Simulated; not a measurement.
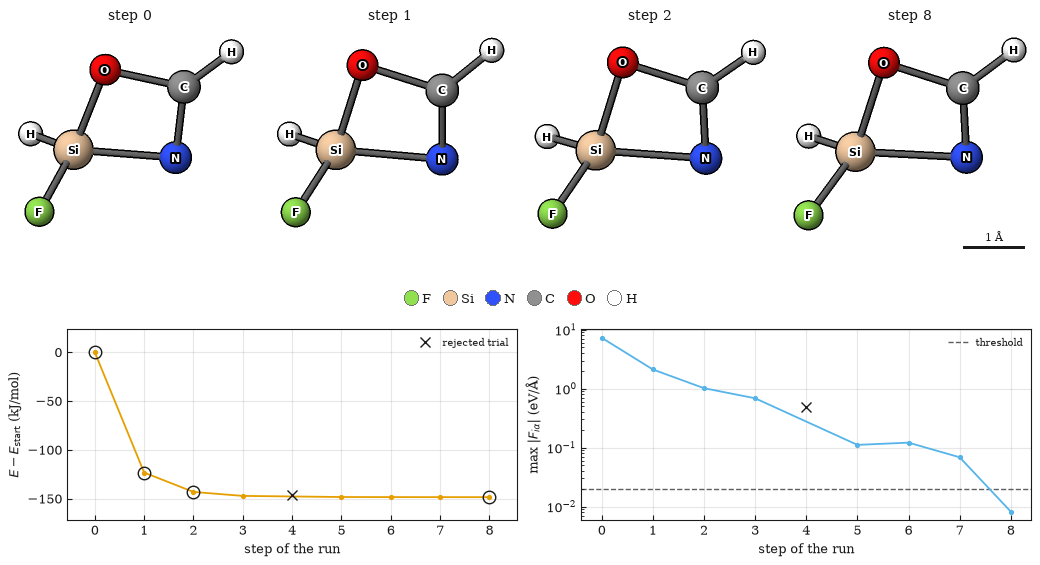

Frames of a relaxation of CH2FNOSi, marked on the history of the run. A ball-and-stick model, seen from a free direction.

The run prepares the start of a later molecular dynamics calculation, from a guessed geometry.

Theory: RKS PBE0/STO-3G. (no spin polarisation; force threshold 0.02 eV/Å; at most 40 steps)

Question: Describe the path.

Answer: The F atom moves most after the best rigid fit: 0.21 Å. Largest moves by element: F 0.21 Å, N 0.18 Å, O 0.14 Å, H 0.10 Å, Si 0.04 Å, C 0.03 Å. Some distances before and after: O–Si 1.640 → 1.788 Å, N–Si 1.705 → 1.850 Å, C–O 1.359 → 1.411 Å, F–Si 1.571 → 1.621 Å. Bond angles that change, for instance: N–C–O 99.8° → 114.5°, F–Si–H 121.1° → 110.1°, N–C–H 137.5° → 126.9°. Over 7 accepted moves (8 points after the start) the energy falls by 148.4 kJ/mol. The largest force component goes from 7.3 to 0.0082 eV/Å. The line search rejected the trial step at point 4 of the run, counted from 0. Cost: 17 s on 1 thread of Arm Neoverse V2, with other jobs on the host, peak memory 0.17 GiB. From step 0 to 1: the N atom moves most (0.11 Å), energy −123.2 kJ/mol. From step 1 to 2: the C atom moves most (0.09 Å), energy −19.8 kJ/mol. From step 2 to 8: an H atom moves most (0.08 Å), energy −5.33 kJ/mol.

| step | E − E(0), kJ/mol | largest force component, eV/Å | note |
| --- | --- | --- | --- |
| 0 | 0.00 | 7.2967 |  |
| 1 | -123.18 | 2.1158 |  |
| 2 | -143.03 | 1.0186 |  |
| 3 | -147.08 | 0.6868 |  |
| 4 | -146.30 | 0.4869 | rejected |
| 5 | -148.23 | 0.1112 |  |
| 6 | -148.30 | 0.1213 |  |
| 7 | -148.35 | 0.0685 |  |
| 8 | -148.36 | 0.0082 |  |

Limits of the set-up: STO-3G is a minimal basis, so the numbers are rough.
